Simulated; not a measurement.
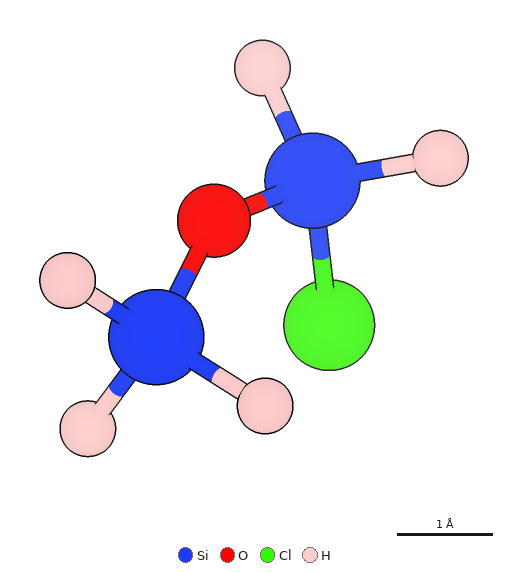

This is the input geometry for a constrained relaxation of Si2H5OCl. A ball-and-stick model, seen from a free direction.

The calculation used RKS PBE0-D4/def2-TZVP.

The input:
```yaml
crystal:
  periodic: [false, false, false]
  atoms:
    - {symbol: Si, position_ang: [0.397010, 1.485798, 0.320175]}
    - {symbol: O, position_ang: [-0.519516, 0.129270, 0.179536]}
    - {symbol: Si, position_ang: [-0.574320, -1.412222, -0.312410]}
    - {symbol: Cl, position_ang: [1.258959, -2.301255, -0.057970]}
    - {symbol: H, position_ang: [0.947065, 1.894756, -1.062230]}
    - {symbol: H, position_ang: [1.525718, 1.239655, 1.250547]}
    - {symbol: H, position_ang: [-0.475448, 2.558883, 0.852000]}
    - {symbol: H, position_ang: [-1.553271, -2.144313, 0.515316]}
    - {symbol: H, position_ang: [-0.897078, -1.481541, -1.753783]}
basis:
  gaussian: {orbitals: def2-TZVP}
hamiltonian: {xc: pbe0, dispersion: d4}
relax: {f_tol: 0.005, max_steps: 200, constraints: [{distance: [0, 4]}]}
```

Q: Predict the outcome.

A: The energy falls by 0.01 kcal/mol in 6 accepted moves (7 points after the start). Largest force component: 0.043 eV/Å at the start, 0.0023 eV/Å at the end. The line search rejected the trial step at point 6 of the run, counted from 0. The forces were under the threshold at step 4 (counted from 0), but the run went on from there. The atom that moves furthest after the best rigid fit is O2 (0.049 Å). By element the largest moves are O 0.049 Å, H 0.047 Å, Cl 0.022 Å, Si 0.006 Å. The run took about 40 core-seconds on a shared host.

Final geometry:

```xyz
9

Si    0.3949    1.4833    0.3249
O    -0.5105    0.1169    0.2256
Si   -0.5706   -1.4114   -0.3079
Cl    1.2515   -2.3212   -0.0521
H     0.9210    1.8673   -1.0739
H     1.5425    1.2661    1.2380
H    -0.4784    2.5619    0.8421
H    -1.5673   -2.1528    0.4893
H    -0.8739   -1.4411   -1.7548
```
